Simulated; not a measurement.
# PtSO (2H monolayer (Janus) type, one sheet): optics inputs, tried as typed

Which of these optics inputs for PtSO (2H monolayer (Janus) type, one sheet) end well? Each is run as it stands.

Method: plane waves, PAW; the settings change from run to run, as each input shows.

## (1) The starting structure

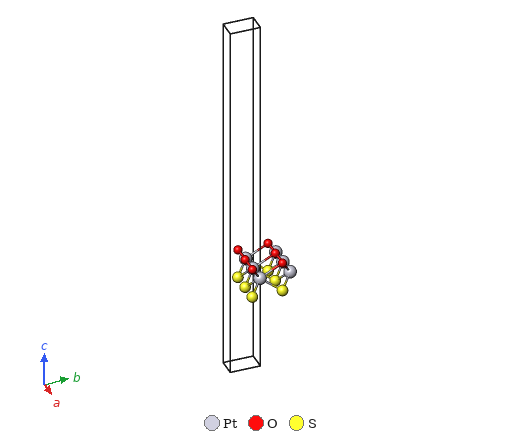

The starting structure, seen slightly off an axis (platinum light grey, oxygen red, sulfur yellow). 3×2×1 cells are drawn.

Coordinates:

```
CELL_PARAMETERS angstrom
3.34191 0.00000 0.00000
-1.67095 2.89418 0.00000
0.00000 0.00000 29.50338
ATOMIC_POSITIONS crystal
Pt 0.33333 0.66667 0.30432
O 0.66667 0.33333 0.34592
S 0.66667 0.33333 0.26491
```

Cell and atoms come from an earlier r2SCAN relaxation. The cell holds one sheet and vacuum, and is periodic in the plane alone; ε, where given, is a mean over the whole height of the cell, so ε₂ and ε₁ − 1 scale inversely with that height and aren't the sheet's own values. No run includes spin-orbit coupling, which matters for Pt.

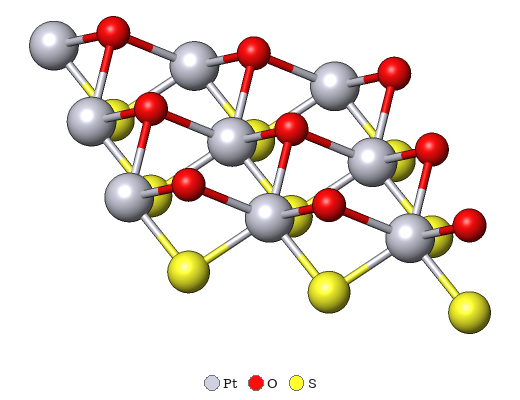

A patch of 3×3 cells of the sheet, seen at a slant, without the cell.

For scale, an earlier run with the standard settings (PBE, 6×6×1, gaussian width 0.1 eV, scissors 0 eV) gave ε∞ 5.58 (xx, yy), 2.29 (zz); tallest peak of ε₂: 7.4 at 0.90 eV.

## (2) Run 1

input.yaml reads:

```yaml
crystal:
  lattice:
    - [3.3419085959, 0.0, 0.0]
    - [-1.6709542979, 2.8941777412, 0.0]
    - [0.0, 0.0, 29.5033824832]
  atoms:
    - { symbol: Pt, position: [0.3333333333, 0.6666666667, 0.3043150598] }
    - { symbol: O, position: [0.6666666667, 0.3333333333, 0.3459200131] }
    - { symbol: S, position: [0.6666666667, 0.3333333333, 0.264914233] }
  periodic: [true, true, false]
kpoints:
  mp_grid: { grid: [6, 6, 1] }
hamiltonian:
  xc: lda
scf:
  occupations: { method: fixed }
output:
  optics:
    e_range: [0, 10]
    de: 40
    sigma: 0.05
    scissors: 1.0
    scheme: fermi_dirac
    bands: scf
```

The log of the run (excerpt; [...] marks lines left out):

```text
[...]
Pseudopotentials: kind: paw
Pseudopotential: Pt, paw, valence charge 18, recommended cutoff 420 eV (normal), Pt.paw
Pseudopotential: O, paw, valence charge 6, recommended cutoff 420 eV (normal), O.paw
Pseudopotential: S, paw, valence charge 6, recommended cutoff 420 eV (normal), S.paw
Functional definition: SPW92
[...]
Crystal: 3 atoms, lattice volume = 285.359 Å³
Basis set: ecut = 420 eV, 5643 PW (Γ)
Bands: 19, of which v1, the nominal top of the filled ones, is band 15 counted from 1 (14 counted from 0)
Symmetry: 6 space group operations
Space group: P3m1 (ITA 156), of the structure as read, at distance tolerance 6.6e-5 Å
k-points: 7 of 36 (time reversal used)
[...]
SCF iter   1: F=—  HF=-13666.142651 eV  |F-HF|=—  |Δ(HF+E_count)|=         —  Δρ=1.78e-2  dr2=1.07e0  ethr=1.77e-3  ⟨swp⟩=7.9  Hψ=878  notcnv=0  defer=14
[...]
SCF iter  17: F=-13666.026952 eV  HF=-13666.026952 eV  |F-HF|=2.73e-11  |Δ(HF+E_count)|=  2.36e-11  Δρ=1.89e-8  dr2=1.41e-12  ethr=1.00e-12  ⟨swp⟩=12.6  Hψ=946  notcnv=0
[...]
SCF converged after 17 iterations
Free energy (F): -13666.026952 eV
[...]
E sigma→0 (E₀):  -13666.026952 eV
Fermi energy:    -6.501084 eV
[...]
--- Band table (eV; the first three rows and the last of 7) ---
  k-point 0: bands = ["-105.8507", "-60.0887", "-59.9016", "-59.9016", "-23.9018", "-21.1719", "-13.3021", "-12.8196", "-12.8196", "-10.9730", "-10.9730", "-8.1484", "-7.3630", "-6.5333", "-6.5333", "-4.9417", "-4.9417", "-3.7658", "-1.9198"]
[...]
```

Run time: 15 s. Hardware: 1 × NVIDIA H100 80GB HBM3 with 2 threads of AMD EPYC 7R13 (Zen 3), shared host; peak host memory 1.2 GiB.

From the head of optics.tsv:

```
# eps_inf(xx yy zz) = 3.728805 3.728805 1.776761
# eps_inf_bands = summed_by_request
# eps_inf_summed_bands(xx yy zz) = 3.728805 3.728805 1.776761
# eps2_relative_error = 0.0067
# eps_inf_relative_error = 0.0037
# f_sum_n_eff(xx yy zz) = 8.131757 8.131757 6.908401 of n_electrons = 30.000000
# n_bands = 19
# valid_up_to_ev = 5.113455
# least_direct_gap_ev = 7.609035e-1 at k(fractional) = 0.166667 0.166667 0.000000, k_point = 4, channel = 0, bands = 14 15 (counted from 0)
```

The dielectric function from optics.tsv (xx):

```tsv
E (eV)	ε₂ xx	ε₁ xx
0.00	0.00	3.73
```

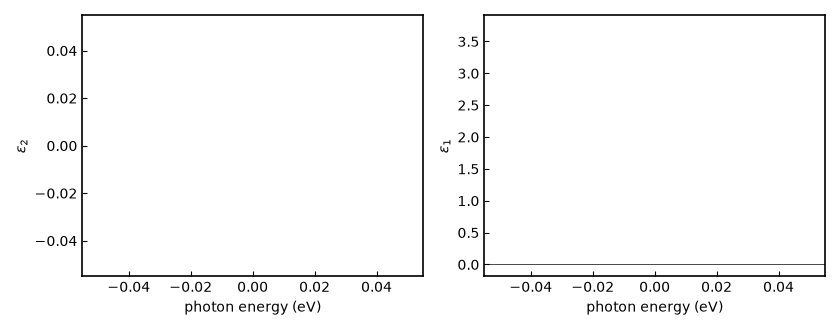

ε₂ and ε₁ against photon energy, from the bands summed.

What is wrong: The run ends without an error, but its result can't be used. The energy step is wider than the whole range. Cure: take a step of about 0.05 eV.

## (3) Run 2

Changes to input.yaml since step 2:

```diff
@@ -13,3 +13,3 @@
 hamiltonian:
-  xc: lda
+  xc: r2scan
 scf:
@@ -18,7 +18,7 @@
   optics:
-    e_range: [0, 10]
-    de: 40
-    sigma: 0.05
-    scissors: 1.0
-    scheme: fermi_dirac
+    e_range: [0.5, 10]
+    de: 0.05
+    sigma: 0.03
+    scissors: 2.5
+    scheme: gaussian
     bands: scf
```

The log of the run:

```text
Engine: dft, x86_64-unknown-linux-gnu
[... 1 set-up line as earlier in the session ...]
Pseudopotential: Pt, paw, valence charge 18, recommended cutoff 500 eV (meta_gga), Pt.paw
Pseudopotential: O, paw, valence charge 6, recommended cutoff 500 eV (meta_gga), O.paw
Pseudopotential: S, paw, valence charge 6, recommended cutoff 500 eV (meta_gga), S.paw
Functional definition: r2SCAN
  parameter k0 = 0.174
  parameter k1 = 0.065
  parameter a1 = 4.9479
  exchange = r2scan_x(k0 = k0, k1 = k1, a1 = a1)
  correlation = r2scan_c
Crystal: 3 atoms, lattice volume = 285.359 Å³
Basis set: ecut = 500 eV, 7139 PW (Γ), exchange–correlation on 100×100×864 points (64 copies of the dense FFT grid, shifted against one another)
Bands: 19, of which v1, the nominal top of the filled ones, is band 15 counted from 1 (14 counted from 0)
[... 2 set-up lines as earlier in the session ...]
k-points: 7 of 36 (time reversal used)
Non-local potential: Pt, projectors of the file, l = 0: 3, l = 1: 2, l = 2: 2, l = 3: 1
Non-local potential: O, projectors of the file, l = 0: 2, l = 1: 2, l = 2: 1
Non-local potential: S, projectors of the file, l = 0: 2, l = 1: 2, l = 2: 2
PAW form: soft (Blöchl's): semilocal exchange-correlation on the pseudo side does not see the compensation charge
PAW frozen core: Pt, regenerated for the run's functional (the file was generated under x = pbe(κ = 0.804, μ = 0.2195149727645171), c = pbe(β = 0.06672455060314922))
PAW frozen core: O, regenerated for the run's functional (the file was generated under x = pbe(κ = 0.804, μ = 0.2195149727645171), c = pbe(β = 0.06672455060314922))
PAW frozen core: S, regenerated for the run's functional (the file was generated under x = pbe(κ = 0.804, μ = 0.2195149727645171), c = pbe(β = 0.06672455060314922))
PAW one-centre angular grid: Pt, 590 points (default); XC on 160 Gauss nodes
PAW one-centre angular grid: O, 302 points (default); XC on 160 Gauss nodes
PAW one-centre angular grid: S, 302 points (default); XC on 160 Gauss nodes
Initial density: superposition of atomic densities (neutral atoms: chi_scale 0, normalization atom), corrected by the library's trained network
Initial wavefunctions: pseudopotential atomic-orbital guess
Functional: x = r2scan, c = r2scan; τ floored in thin density (d = 2e-4 eV/Å³)
SCF iter   1: F=—  HF=-14007.472573 eV  |F-HF|=—  |Δ(HF+E_count)|=         —  Δρ=1.18e-2  dr2=3.05e-1  dr2_τ=9.43e-2  ethr=1.77e-3  ⟨swp⟩=7.9  Hψ=882  notcnv=0  defer=14
preconditioner: auto → none  [insulator: Δε(μ)=0.796 eV  Ē_g=10.073 eV  n_scr=16 (ndim 8)  ℏωp=10.3 eV  f_vac=0.810  ε∞_Penn≈2.0]
SCF iter   2: F=—  HF=-14007.541416 eV  |F-HF|=—  |Δ(HF+E_count)|=   6.88e-2  Δρ=1.04e-2  dr2=6.68e-1  dr2_τ=6.19e-2  ethr=1.02e-3  ⟨swp⟩=4.1  Hψ=370  notcnv=0  defer=14
SCF iter   3: F=—  HF=-14007.444510 eV  |F-HF|=—  |Δ(HF+E_count)|=   9.69e-2  Δρ=3.82e-3  dr2=3.31e-2  dr2_τ=2.35e-3  ethr=1.02e-3  ⟨swp⟩=3.0  Hψ=208  notcnv=0  defer=14
SCF iter   4: F=—  HF=-14007.470719 eV  |F-HF|=—  |Δ(HF+E_count)|=   2.62e-2  Δρ=7.57e-3  dr2=3.79e-1  dr2_τ=1.50e-2  ethr=1.10e-4  ⟨swp⟩=4.6  Hψ=385  notcnv=0  defer=14  recentre
SCF iter   5: F=—  HF=-14007.445056 eV  |F-HF|=—  |Δ(HF+E_count)|=   2.57e-2  Δρ=1.33e-3  dr2=3.25e-3  dr2_τ=2.13e-4  ethr=1.10e-4  ⟨swp⟩=3.6  Hψ=231  notcnv=0  defer=14
SCF iter   6: F=—  HF=-14007.446027 eV  |F-HF|=—  |Δ(HF+E_count)|=   9.72e-4  Δρ=3.65e-4  dr2=2.91e-4  dr2_τ=5.06e-5  ethr=1.08e-5  ⟨swp⟩=3.1  Hψ=310  notcnv=0  defer=14
SCF iter   7: F=—  HF=-14007.446031 eV  |F-HF|=—  |Δ(HF+E_count)|=   3.65e-6  Δρ=1.14e-4  dr2=4.18e-5  dr2_τ=4.25e-6  ethr=9.70e-7  ⟨swp⟩=3.3  Hψ=308  notcnv=0  defer=14
SCF iter   8: F=—  HF=-14007.446017 eV  |F-HF|=—  |Δ(HF+E_count)|=   1.44e-5  Δρ=3.98e-5  dr2=2.00e-6  dr2_τ=3.06e-7  ethr=1.39e-7  ⟨swp⟩=3.3  Hψ=270  notcnv=0  defer=14
SCF iter   9: F=—  HF=-14007.446299 eV  |F-HF|=—  |Δ(HF+E_count)|=   2.82e-4  Δρ=9.65e-6  dr2=2.37e-7  dr2_τ=1.74e-8  ethr=6.65e-9  ⟨swp⟩=3.6  Hψ=307  notcnv=0  defer=14
SCF iter  10: F=—  HF=-14007.446299 eV  |F-HF|=—  |Δ(HF+E_count)|=   1.23e-7  Δρ=2.22e-6  dr2=1.33e-8  dr2_τ=1.40e-9  ethr=7.90e-10  ⟨swp⟩=3.0  Hψ=264  notcnv=0  defer=14
SCF iter  11: F=—  HF=-14007.446299 eV  |F-HF|=—  |Δ(HF+E_count)|=   4.54e-9  Δρ=8.73e-7  dr2=1.84e-9  dr2_τ=2.60e-10  ethr=4.45e-11  ⟨swp⟩=3.4  Hψ=300  notcnv=0  defer=14
SCF iter  12: F=—  HF=-14007.446299 eV  |F-HF|=—  |Δ(HF+E_count)|=   1.05e-9  Δρ=2.53e-7  dr2=1.23e-10  dr2_τ=2.83e-11  ethr=6.12e-12  ⟨swp⟩=3.1  Hψ=280  notcnv=0  defer=14
SCF iter  13: F=—  HF=-14007.446299 eV  |F-HF|=—  |Δ(HF+E_count)|=  4.35e-10  Δρ=1.28e-7  dr2=5.54e-11  dr2_τ=5.00e-12  ethr=1.00e-12  ⟨swp⟩=3.4  Hψ=286  notcnv=0  defer=14
SCF iter  14: F=-14007.446299 eV  HF=-14007.446299 eV  |F-HF|=2.55e-11  |Δ(HF+E_count)|=  1.09e-11  Δρ=3.91e-8  dr2=4.77e-12  dr2_τ=5.50e-13  ethr=1.00e-12  ⟨swp⟩=14.3  Hψ=849  notcnv=0
SCF 1 converged in 14 iterations: F = -14007.446299 eV  dr2 = 4.77e-12
Optics k sum: 0 of 7 k-points
[...]
SCF converged after 14 iterations
Free energy (F): -14007.446299 eV
Harris-Foulkes:  -14007.446299 eV  (|F-HF|=2.55e-11)
Internal energy: -14007.446299 eV  (E = F + TS)
E sigma→0 (E₀):  -14007.446299 eV
Fermi energy:    -6.483024 eV
--- Per-component energies (eV) ---
  E_band       = -863.352553
  E_kinetic    = 914.859670
  E_local      = -55976.970447  (includes V_loc(G=0)·N_el)
  E_nonlocal   = 277.755530
  E_hartree    = 27379.969236
  E_xc         = -412.467296
  E_vxc        = -534.706755  (∫ρ·V_xc dr)
  E_paw        = -10247.676804  (= ΣΔE_a)
  E_vpaw       = -337.519995  (= ΣTr[D̂ρ^β])
  E_aug_tail   = 0.001124  (compensation charges beyond the density's cutoff)
  E_vtau       = 33.289613  (kinetic-family band-sum trace: ∫τ·v_τ [+ j·A + Jᵃ·Aᵃ] dr)
  E_ewald      = 24057.455890
  E_core_change = -0.373202  (= ΣΔE_core)
  E_smearing   = -0.000000  (= −TS)
  E_closure    = 0.000000  (closes the sum)
  Σ components = -14007.446299   (vs F -14007.446299, Δ=0.00e0)
--- Band table (eV; the first three rows and the last of 7) ---
  k-point 0: bands = ["-107.8475", "-61.5785", "-61.3873", "-61.3873", "-25.0430", "-21.9976", "-13.5539", "-13.0462", "-13.0462", "-11.0721", "-11.0721", "-8.2609", "-7.2713", "-6.5019", "-6.5019", "-4.7948", "-4.7948", "-3.0814", "-1.6299"]
  k-point 1: bands = ["-107.8471", "-61.5768", "-61.3999", "-61.3904", "-24.9047", "-21.8570", "-13.5604", "-13.0403", "-12.8418", "-11.1819", "-11.1369", "-8.7491", "-7.3345", "-6.6655", "-6.4830", "-5.5150", "-4.9460", "-1.8719", "-1.1223"]
  k-point 2: bands = ["-107.8464", "-61.5733", "-61.4251", "-61.3967", "-24.6487", "-21.5040", "-14.1054", "-12.6768", "-12.3661", "-11.0508", "-10.8669", "-9.6901", "-7.9729", "-7.2470", "-7.1701", "-5.5985", "-4.7381", "-0.5007", "0.0384"]
  k-point 6: bands = ["-107.8459", "-61.5707", "-61.4264", "-61.4190", "-24.4792", "-21.1663", "-13.9766", "-13.1391", "-11.7997", "-10.9399", "-9.9630", "-9.8030", "-9.5199", "-9.1302", "-6.9403", "-5.0450", "-4.7389", "0.3309", "0.4880"]
```

Wall time 14 s (1 × NVIDIA H100 80GB HBM3 with 2 threads of AMD EPYC 7R13 (Zen 3), shared host); peak host memory 1.6 GiB.

optics.tsv begins:

```
# eps_inf(xx yy zz) = 2.504035 2.504035 1.541547
# eps_inf_bands = summed_by_request
# eps_inf_summed_bands(xx yy zz) = 2.504035 2.504035 1.541547
# eps2_relative_error = 0.0080
# eps_inf_relative_error = 0.0037
# f_sum_n_eff(xx yy zz) = 8.309275 8.309275 7.144830 of n_electrons = 30.000000
# n_bands = 19
# valid_up_to_ev = 7.281933
# least_direct_gap_ev = 9.485600e-1 at k(fractional) = 0.166667 0.166667 0.000000, k_point = 4, channel = 0, bands = 14 15 (counted from 0)
```

The dielectric function from optics.tsv (yy equals xx), one row in 6 (narrow peaks fall between the rows), cut at 7.2 eV, above which the bands summed leave lines out:

```tsv
E (eV)	ε₂ xx	ε₂ zz	ε₁ xx	ε₁ zz
3.20	0.00	0.00	5.17	1.88
3.50	7.55	0.38	5.11	2.06
3.80	1.70	0.42	1.94	1.98
4.10	3.89	0.77	0.90	2.00
4.40	2.97	1.24	-0.27	0.85
4.70	1.71	0.52	0.94	1.24
5.00	1.99	0.46	0.60	1.31
5.30	1.59	0.44	0.95	1.34
5.60	1.67	0.41	1.32	1.29
5.90	2.18	0.23	0.47	1.27
6.20	2.97	0.29	-0.32	1.35
6.50	1.17	0.21	-0.58	1.46
6.80	0.63	0.39	-0.10	1.57
7.10	0.37	0.21	0.29	1.46
```

Tallest peaks of ε₂ in the range shown (mean of the periodic axes): 7.6 at 3.55 eV, 6.6 at 4.05 eV, 6.2 at 4.25 eV.

(Continued in part 2 of 2.)
